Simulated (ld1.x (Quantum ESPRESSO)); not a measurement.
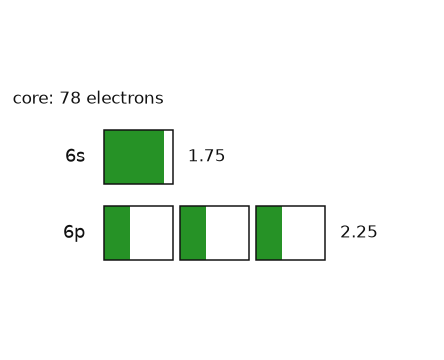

The valence shells of the reference configuration: a box for each of the 2l + 1 orbitals, shaded by the share of the shell that is filled, with the electron count at the right.

Pb: pseudopotential generation (part 1 of 2)

System: lead (Pb, Z = 82), core [Xe] 4f14 5d10, reference valence 6s1.75 6p2.25, valence charge 4.
Method: TM semilocal potential, Wu–Cohen, scalar-relativistic, made with ld1.x (Quantum ESPRESSO) 7.5.

**Log**
```
     Program LD1 v.7.5
     --------------------------- All-electron run ----------------------------

     Pb
     scalar relativistic calculation

     atomic number is 82.00
     dft =WC   lsd =0 sic =0 latt =0  beta=0.20 tr2=1.0E-14
     Exchange-correlation= WC
                           (   1   4  11   4   0   0   0)
     mesh =1281 r(mesh) =  98.81810 a.u. xmin = -7.00 dx = 0.01250
     1 Ry =  13.60569312 eV, c = 137.03599908

     n l     nl                  e(Ry)          e(Ha)          e(eV)
     1 0     1S 1( 2.00)     -6477.5721     -3238.7860    -88131.8579
     2 0     2S 1( 2.00)     -1158.5853      -579.2927    -15763.3566
     2 1     2P 1( 6.00)      -993.7220      -496.8610    -13520.2762
     3 0     3S 1( 2.00)      -278.1352      -139.0676     -3784.2218
     3 1     3P 1( 6.00)      -230.8746      -115.4373     -3141.2089
     4 0     4S 1( 2.00)       -62.9826       -31.4913      -856.9215
     4 1     4P 1( 6.00)       -47.4968       -23.7484      -646.2269
     3 2     3D 1(10.00)      -182.6899       -91.3449     -2485.6222
     5 0     5S 1( 2.00)       -10.6309        -5.3155      -144.6413
     5 1     5P 1( 6.00)        -6.3399        -3.1699       -86.2587
     4 2     4D 1(10.00)       -29.5821       -14.7911      -402.4855
     4 3     4F 1(14.00)        -9.8033        -4.9016      -133.3801
     5 2     5D 1(10.00)        -1.5845        -0.7922       -21.5579
     6 0     6S 1( 1.75)        -0.9105        -0.4552       -12.3875
     6 1     6P 1( 2.25)        -0.2719        -0.1360        -3.6999

     final scf error:  3.6E-15 reached in  29 iterations

     Etot =  -41760.986811 Ry,  -20880.493405 Ha, -568187.171061 eV

     Ekin =   47217.148619 Ry,   23608.574309 Ha,  642422.034250 eV
     Encl = -104285.373194 Ry,  -52142.686597 Ha,-1418874.784894 eV
     Eh   =   16077.296219 Ry,    8038.648109 Ha,  218742.758603 eV
     Exc  =    -770.058455 Ry,    -385.029227 Ha,  -10477.179019 eV

     normalization and overlap integrals

     s(1S/1S) =  1.000000  <r> =   0.0160  <r2> =    0.0004  r(max) =   0.0099
     s(2S/2S) =  1.000000  <r> =   0.0676  <r2> =    0.0054  r(max) =   0.0575
     s(2P/2P) =  1.000000  <r> =   0.0614  <r2> =    0.0046  r(max) =   0.0476
     s(3S/3S) =  1.000000  <r> =   0.1745  <r2> =    0.0349  r(max) =   0.1601
     s(3P/3P) =  1.000000  <r> =   0.1765  <r2> =    0.0361  r(max) =   0.1622
     s(4S/4S) =  1.000000  <r> =   0.3842  <r2> =    0.1666  r(max) =   0.3609
     s(4P/4P) =  1.000000  <r> =   0.4100  <r2> =    0.1910  r(max) =   0.3842
     s(3D/3D) =  1.000000  <r> =   0.1599  <r2> =    0.0299  r(max) =   0.1311
     s(5S/5S) =  1.000000  <r> =   0.8530  <r2> =    0.8153  r(max) =   0.7932
     s(5P/5P) =  1.000000  <r> =   0.9766  <r2> =    1.0761  r(max) =   0.8766
     s(4D/4D) =  1.000000  <r> =   0.4310  <r2> =    0.2144  r(max) =   0.3890
     s(4F/4F) =  1.000000  <r> =   0.4539  <r2> =    0.2467  r(max) =   0.3476
     s(5D/5D) =  1.000000  <r> =   1.3044  <r2> =    1.9840  r(max) =   1.0707
     s(6S/6S) =  1.000000  <r> =   2.2992  <r2> =    6.0033  r(max) =   1.9509
     s(6P/6P) =  1.000000  <r> =   3.2998  <r2> =   12.6946  r(max) =   2.6334

     ------------------------ End of All-electron run ------------------------

     --------------------- Generating NC pseudopotential ---------------------

      Generating local pot.: lloc=0, matching radius rcloc =   2.0500

      Wfc   6P  rcut= 1.856  Using Troullier-Martins method

      Wfc   6D  rcut= 2.910  Using Troullier-Martins method

     ------------------- End of pseudopotential generation -------------------

     --------------------------- All-electron run ----------------------------

     Pb
     scalar relativistic calculation

     atomic number is 82.00
     dft =WC   lsd =0 sic =0 latt =0  beta=0.20 tr2=1.0E-14
     Exchange-correlation= WC
                           (   1   4  11   4   0   0   0)
     mesh =1281 r(mesh) =  98.81810 a.u. xmin = -7.00 dx = 0.01250
     1 Ry =  13.60569312 eV, c = 137.03599908

     n l     nl                  e(Ry)          e(Ha)          e(eV)
     1 0     1S 1( 2.00)     -6477.5721     -3238.7860    -88131.8579
     2 0     2S 1( 2.00)     -1158.5853      -579.2927    -15763.3566
     2 1     2P 1( 6.00)      -993.7220      -496.8610    -13520.2762
     3 0     3S 1( 2.00)      -278.1352      -139.0676     -3784.2218
     3 1     3P 1( 6.00)      -230.8746      -115.4373     -3141.2089
     4 0     4S 1( 2.00)       -62.9826       -31.4913      -856.9215
     4 1     4P 1( 6.00)       -47.4968       -23.7484      -646.2269
     3 2     3D 1(10.00)      -182.6899       -91.3449     -2485.6222
     5 0     5S 1( 2.00)       -10.6309        -5.3155      -144.6413
     5 1     5P 1( 6.00)        -6.3399        -3.1699       -86.2587
     4 2     4D 1(10.00)       -29.5821       -14.7911      -402.4855
     4 3     4F 1(14.00)        -9.8033        -4.9016      -133.3801
     5 2     5D 1(10.00)        -1.5845        -0.7922       -21.5579
     6 0     6S 1( 1.75)        -0.9105        -0.4552       -12.3875
     6 1     6P 1( 2.25)        -0.2719        -0.1360        -3.6999

     final scf error:  3.6E-15 reached in  29 iterations

     Etot =  -41760.986811 Ry,  -20880.493405 Ha, -568187.171061 eV

     Ekin =   47217.148619 Ry,   23608.574309 Ha,  642422.034250 eV
     Encl = -104285.373194 Ry,  -52142.686597 Ha,-1418874.784894 eV
     Eh   =   16077.296219 Ry,    8038.648109 Ha,  218742.758603 eV
     Exc  =    -770.058455 Ry,    -385.029227 Ha,  -10477.179019 eV

     normalization and overlap integrals

     s(1S/1S) =  1.000000  <r> =   0.0160  <r2> =    0.0004  r(max) =   0.0099
     s(2S/2S) =  1.000000  <r> =   0.0676  <r2> =    0.0054  r(max) =   0.0575
     s(2P/2P) =  1.000000  <r> =   0.0614  <r2> =    0.0046  r(max) =   0.0476
     s(3S/3S) =  1.000000  <r> =   0.1745  <r2> =    0.0349  r(max) =   0.1601
     s(3P/3P) =  1.000000  <r> =   0.1765  <r2> =    0.0361  r(max) =   0.1622
     s(4S/4S) =  1.000000  <r> =   0.3842  <r2> =    0.1666  r(max) =   0.3609
     s(4P/4P) =  1.000000  <r> =   0.4100  <r2> =    0.1910  r(max) =   0.3842
     s(3D/3D) =  1.000000  <r> =   0.1599  <r2> =    0.0299  r(max) =   0.1311
     s(5S/5S) =  1.000000  <r> =   0.8530  <r2> =    0.8153  r(max) =   0.7932
     s(5P/5P) =  1.000000  <r> =   0.9766  <r2> =    1.0761  r(max) =   0.8766
     s(4D/4D) =  1.000000  <r> =   0.4310  <r2> =    0.2144  r(max) =   0.3890
     s(4F/4F) =  1.000000  <r> =   0.4539  <r2> =    0.2467  r(max) =   0.3476
     s(5D/5D) =  1.000000  <r> =   1.3044  <r2> =    1.9840  r(max) =   1.0707
     s(6S/6S) =  1.000000  <r> =   2.2992  <r2> =    6.0033  r(max) =   1.9509
     s(6P/6P) =  1.000000  <r> =   3.2998  <r2> =   12.6946  r(max) =   2.6334

     ------------------------ End of All-electron run ------------------------

     Computing logarithmic derivative in   3.15677
     Computing logarithmic derivative in   3.15677
     Computing the partial wave expansion
       no projector for channel:   0
     R is outside the sphere for l=    1 j= 0.00
     R is outside the sphere for l=    2 j= 0.00

     ---------------------- Testing the pseudopotential ----------------------

     Pb
     scalar relativistic calculation

     atomic number is 82.00   valence charge is  4.00
     dft =WC   lsd =0 sic =0 latt =0  beta=0.20 tr2=1.0E-14
     mesh =1281 r(mesh) =  98.81810 xmin = -7.00 dx = 0.01250

     n l     nl             e AE (Ry)        e PS (Ry)    De AE-PS (Ry)
     1 0     6S   1( 1.75)       -0.91047       -0.91047        0.00000
     2 1     6P   1( 2.25)       -0.27194       -0.27193       -0.00001

     eps = 3.7E-15  iter = 24

     Etot =  -41760.986811 Ry,  -20880.493405 Ha, -568187.171061 eV
     Etotps =    -6.772108 Ry,      -3.386054 Ha,     -92.139217 eV

     Ekin =       2.345475 Ry,       1.172737 Ha,      31.911812 eV
     Encl =     -12.448234 Ry,      -6.224117 Ha,    -169.366857 eV
     Ehrt =       5.076898 Ry,       2.538449 Ha,      69.074717 eV
     Ecxc =      -1.710164 Ry,      -0.855082 Ha,     -23.267971 eV
     Epseu=      -0.036082 Ry,      -0.018041 Ha,      -0.490918 eV

     ---------------------- End of pseudopotential test ----------------------
```

**Output of the test run (extracts)**
```
     ---------------------- Testing the pseudopotential ----------------------

     Pb
     scalar relativistic calculation

     atomic number is 82.00   valence charge is  4.00
     dft =WC   lsd =0 sic =0 latt =0  beta=0.20 tr2=1.0E-14
     mesh =1281 r(mesh) =  98.81810 xmin = -7.00 dx = 0.01250

     n l     nl             e AE (Ry)        e PS (Ry)    De AE-PS (Ry)
     1 0     6S   1( 1.75)       -0.91047       -0.91047        0.00000
     2 1     6P   1( 2.25)       -0.27194       -0.27193       -0.00001

     eps = 6.7E-15  iter = 36

     Etot =  -41760.986811 Ry,  -20880.493405 Ha, -568187.171061 eV
     Etotps =    -6.772108 Ry,      -3.386054 Ha,     -92.139217 eV

     Ekin =       2.345475 Ry,       1.172737 Ha,      31.911812 eV
     Encl =     -12.448234 Ry,      -6.224117 Ha,    -169.366857 eV
     Ehrt =       5.076898 Ry,       2.538449 Ha,      69.074717 eV
     Ecxc =      -1.710164 Ry,      -0.855082 Ha,     -23.267971 eV
     Epseu=      -0.036082 Ry,      -0.018041 Ha,      -0.490918 eV

     ---------------------- End of pseudopotential test ----------------------

     ---------------------- Testing the pseudopotential ----------------------

     Pb
     scalar relativistic calculation

     atomic number is 82.00   valence charge is  4.00
     dft =WC   lsd =0 sic =0 latt =0  beta=0.20 tr2=1.0E-14
     mesh =1281 r(mesh) =  98.81810 xmin = -7.00 dx = 0.01250

     n l     nl             e AE (Ry)        e PS (Ry)    De AE-PS (Ry)
     1 0     6S   1( 2.00)       -0.88910       -0.89019        0.00109
     2 1     6P   1( 2.00)       -0.25760       -0.25743       -0.00017

     eps = 5.3E-15  iter = 32

     Etot =  -41761.145539 Ry,  -20880.572769 Ha, -568189.330664 eV
     Etotps =    -6.931027 Ry,      -3.465514 Ha,     -94.301428 eV
     dEtot_ae =      -0.158728 Ry
     dEtot_ps =      -0.158920 Ry,   Delta E=       0.000192 Ry

     Ekin =       2.298733 Ry,       1.149366 Ha,      31.275855 eV
     Encl =     -12.624117 Ry,      -6.312059 Ha,    -171.759868 eV
     Ehrt =       5.153061 Ry,       2.576530 Ha,      70.110960 eV
     Ecxc =      -1.735803 Ry,      -0.867901 Ha,     -23.616801 eV
     Epseu=      -0.022900 Ry,      -0.011450 Ha,      -0.311574 eV

     ---------------------- End of pseudopotential test ----------------------

     ---------------------- Testing the pseudopotential ----------------------

     Pb
     scalar relativistic calculation

     atomic number is 82.00   valence charge is  4.00
     dft =WC   lsd =0 sic =0 latt =0  beta=0.20 tr2=1.0E-14
     mesh =1281 r(mesh) =  98.81810 xmin = -7.00 dx = 0.01250

     n l     nl             e AE (Ry)        e PS (Ry)    De AE-PS (Ry)
     1 0     6S   1( 2.00)       -1.42097       -1.42479        0.00382
     2 1     6P   1( 1.00)       -0.72570       -0.72596        0.00026

     eps = 8.3E-15  iter = 26

     Etot =  -41760.661029 Ry,  -20880.330514 Ha, -568182.738573 eV
     Etotps =    -6.446228 Ry,      -3.223114 Ha,     -87.705404 eV
     dEtot_ae =       0.325782 Ry
     dEtot_ps =       0.325879 Ry,   Delta E=      -0.000097 Ry

     Ekin =       1.945657 Ry,       0.972829 Ha,      26.472015 eV
     Encl =     -10.280669 Ry,      -5.140334 Ha,    -139.875624 eV
     Ehrt =       3.269059 Ry,       1.634529 Ha,      44.477810 eV
     Ecxc =      -1.351118 Ry,      -0.675559 Ha,     -18.382892 eV
     Epseu=      -0.029158 Ry,      -0.014579 Ha,      -0.396713 eV

     ---------------------- End of pseudopotential test ----------------------

     ---------------------- Testing the pseudopotential ----------------------

     Pb
     scalar relativistic calculation

     atomic number is 82.00   valence charge is  4.00
     dft =WC   lsd =0 sic =0 latt =0  beta=0.20 tr2=1.0E-14
     mesh =1281 r(mesh) =  98.81810 xmin = -7.00 dx = 0.01250

     n l     nl             e AE (Ry)        e PS (Ry)    De AE-PS (Ry)
     1 0     6S   1( 2.00)       -2.02487       -2.03213        0.00725  !
     2 1     6P   1( 0.00)       -1.26105       -1.25412       -0.00693  !

     eps = 3.5E-15  iter = 12

     Etot =  -41759.672680 Ry,  -20879.836340 Ha, -568169.291396 eV
     Etotps =    -5.459168 Ry,      -2.729584 Ha,     -74.275759 eV
     dEtot_ae =       1.314131 Ry
     dEtot_ps =       1.312940 Ry,   Delta E=       0.001191 Ry

     Ekin =       1.330376 Ry,       0.665188 Ha,      18.100685 eV
     Encl =      -7.526776 Ry,      -3.763388 Ha,    -102.407000 eV
     Ehrt =       1.663216 Ry,       0.831608 Ha,      22.629211 eV
     Ecxc =      -0.925984 Ry,      -0.462992 Ha,     -12.598654 eV

     ---------------------- End of pseudopotential test ----------------------

     ---------------------- Testing the pseudopotential ----------------------

     Pb
     scalar relativistic calculation

     atomic number is 82.00   valence charge is  4.00
     dft =WC   lsd =0 sic =0 latt =0  beta=0.20 tr2=1.0E-14
     mesh =1281 r(mesh) =  98.81810 xmin = -7.00 dx = 0.01250

     n l     nl             e AE (Ry)        e PS (Ry)    De AE-PS (Ry)
     1 0     6S   1( 2.00)       -0.75110       -0.75198        0.00088
     2 1     6P   1( 2.30)       -0.13630       -0.13612       -0.00018

     eps = 2.0E-15  iter = 30

     Etot =  -41761.204313 Ry,  -20880.602157 Ha, -568190.130335 eV
     Etotps =    -6.989774 Ry,      -3.494887 Ha,     -95.100726 eV
     dEtot_ae =      -0.217503 Ry
     dEtot_ps =      -0.217667 Ry,   Delta E=       0.000164 Ry

     Ekin =       2.352255 Ry,       1.176127 Ha,      32.004058 eV
     Encl =     -13.211296 Ry,      -6.605648 Ha,    -179.748832 eV
     Ehrt =       5.720218 Ry,       2.860109 Ha,      77.827530 eV
     Ecxc =      -1.831995 Ry,      -0.915998 Ha,     -24.925568 eV
     Epseu=      -0.018956 Ry,      -0.009478 Ha,      -0.257914 eV

     ---------------------- End of pseudopotential test ----------------------
```

(Continued in part 2.) Outcome of the run: generated.

Time and hardware: the run behind this took 2.3 s of wall time on one thread (processor not recorded).
